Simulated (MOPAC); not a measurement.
**PM6 (COSMO ethanol) run of CH4BFOSi (SMILES F[SiH]1BCO1)**

What is the vertical ionisation energy of CH4BFOSi at PM6 (COSMO ethanol)? Input form: an ASE script.

The results are computed with MOPAC 23.2.5.

4 further runs of the same task are left out: 3 that didn't finish, 1 set aside as unsound or not needed.

**1. The molecule**

CH4BFOSi: 9 atoms, total charge 0, spin state singlet. As SMILES, `F[SiH]1BCO1`. Geometry: relaxed at GFN2-xTB.

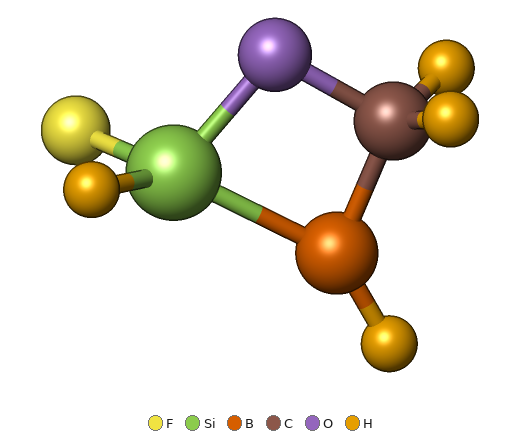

Viewed from a chosen angle; fluorine yellow, silicon green, boron orange, carbon brown, oxygen purple, hydrogen amber.

**2. Energy and forces at PM6 (COSMO ethanol)**

mopac_ase.py reads:

```python
from ase.calculators.mopac import MOPAC
from ase import Atoms

atoms = Atoms(
    ['F', 'Si', 'B', 'C', 'O', 'H', 'H', 'H', 'H'],
    positions=[
        [-1.059870, 2.313600, -0.030320],
        [0.001780, 1.170560, -0.463780],
        [0.736270, -0.092870, 0.842740],
        [-0.204330, -1.121820, 0.118430],
        [-0.832590, -0.214390, -0.821060],
        [0.608930, 1.719830, -1.665100],
        [1.456410, -0.258640, 1.740380],
        [0.281210, -1.925940, -0.444090],
        [-0.987800, -1.590320, 0.722800],
    ],
)
calc = MOPAC(label="job", method="PM6", task="1SCF GRADIENTS EPS=24.9 AUX(PRECISION=9) THREADS=1")
atoms.calc = calc
epot = atoms.get_potential_energy()
print("E =", round(epot, 6), "eV")
print("dipole (e A):", atoms.get_dipole_moment().round(4))
homo, lumo = calc.get_homo_lumo_levels()
print(f"HOMO {homo:.3f} eV, LUMO {lumo:.3f} eV, gap {lumo - homo:.3f} eV")
```

Started as:

```console
export ASE_MOPAC_COMMAND="mopac PREFIX.mop > /dev/null 2>&1"
python mopac_ase.py
```

Log:

```text
E = -3.969317 eV
dipole (e A): [ 0.6452 -0.6006  0.3718]
HOMO -9.142 eV, LUMO -0.980 eV, gap 8.161 eV
```

The calculator wrote job.mop:

```
PM6 1SCF GRADIENTS EPS=24.9 AUX(PRECISION=9) THREADS=1 DISP RELSCF=0.0001 
Title: ASE calculation

 F  -1.05987 1 2.3136 1 -0.03032 1
 Si 0.00178 1 1.17056 1 -0.46378 1
 B  0.73627 1 -0.09287 1 0.84274 1
 C  -0.20433 1 -1.12182 1 0.11843 1
 O  -0.83259 1 -0.21439 1 -0.82106 1
 H  0.60893 1 1.71983 1 -1.6651 1
 H  1.45641 1 -0.25864 1 1.74038 1
 H  0.28121 1 -1.92594 1 -0.44409 1
 H  -0.9878 1 -1.59032 1 0.7228 1
```

Wall time 0.2 s (1 thread of Intel Xeon Platinum 8375C at 2.90GHz (Ice Lake), shared host).

**3. The doublet cation at the same level**

mol.xyz reads:

```xyz
9

F     -1.059870     2.313600    -0.030320
Si     0.001780     1.170560    -0.463780
B      0.736270    -0.092870     0.842740
C     -0.204330    -1.121820     0.118430
O     -0.832590    -0.214390    -0.821060
H      0.608930     1.719830    -1.665100
H      1.456410    -0.258640     1.740380
H      0.281210    -1.925940    -0.444090
H     -0.987800    -1.590320     0.722800
```

job.py reads:

```python
from ase.calculators.mopac import MOPAC
from ase.io import read

atoms = read("mol.xyz")
mopac = MOPAC(label="job", method="PM6", task="1SCF GRADIENTS OPEN(1,1) RHF EPS=24.9 AUX(PRECISION=6) THREADS=1 DOUBLET", charge=1)
atoms.calc = mopac
e = atoms.get_potential_energy()
print(f"heat of formation: {e:.6f} eV")
print("dipole (e A):", atoms.get_dipole_moment().round(4))
```

Started as:

```console
export ASE_MOPAC_COMMAND="mopac PREFIX.mop > /dev/null 2>&1"
python job.py
```

Log:

```text
heat of formation: 2.603766 eV
dipole (e A): [ 1.3828 -0.6279  0.6977]
```

The calculator wrote job.mop:

```
PM6 1SCF GRADIENTS OPEN(1,1) RHF EPS=24.9 AUX(PRECISION=6) THREADS=1 DOUBLET DISP RELSCF=0.0001 CHARGE=1 
Title: ASE calculation

 F  -1.05987 1 2.3136 1 -0.03032 1
 Si 0.00178 1 1.17056 1 -0.46378 1
 B  0.73627 1 -0.09287 1 0.84274 1
 C  -0.20433 1 -1.12182 1 0.11843 1
 O  -0.83259 1 -0.21439 1 -0.82106 1
 H  0.60893 1 1.71983 1 -1.6651 1
 H  1.45641 1 -0.25864 1 1.74038 1
 H  0.28121 1 -1.92594 1 -0.44409 1
 H  -0.9878 1 -1.59032 1 0.7228 1
```

Wall time 0.77 s (1 thread of Intel Xeon Platinum 8375C at 2.90GHz (Ice Lake), shared host).

**4. What came out**

Level: PM6 (COSMO ethanol).

```
                                                   quantity           value
                             singlet CH4BFOSi: total energy    -39.24251 Eh
                            singlet CH4BFOSi: dipole moment          4.60 D
                              singlet CH4BFOSi: HOMO energy        -9.14 eV
                              singlet CH4BFOSi: LUMO energy        -0.98 eV
                            singlet CH4BFOSi: HOMO–LUMO gap         8.16 eV
singlet CH4BFOSi: heat of formation at this unrelaxed shape  -91.5 kcal/mol
                 singlet CH4BFOSi: largest force on an atom      2.220 eV/Å
                               doublet cation: total energy    -39.00095 Eh
  doublet cation: heat of formation at this unrelaxed shape   60.0 kcal/mol
                   doublet cation: largest force on an atom      5.193 eV/Å
         vertical ionisation energy (to the doublet cation)        6.573 eV
```

In words: Removing an electron at fixed nuclei costs 6.57 eV (152 kcal/mol). The largest force (singlet CH4BFOSi) is 2.22 eV/Å: the shape isn't a stationary point for this species at this level. The continuum is in equilibrium with both charges, so this lies below a true vertical value in solution, where the slow polarisation stays frozen.
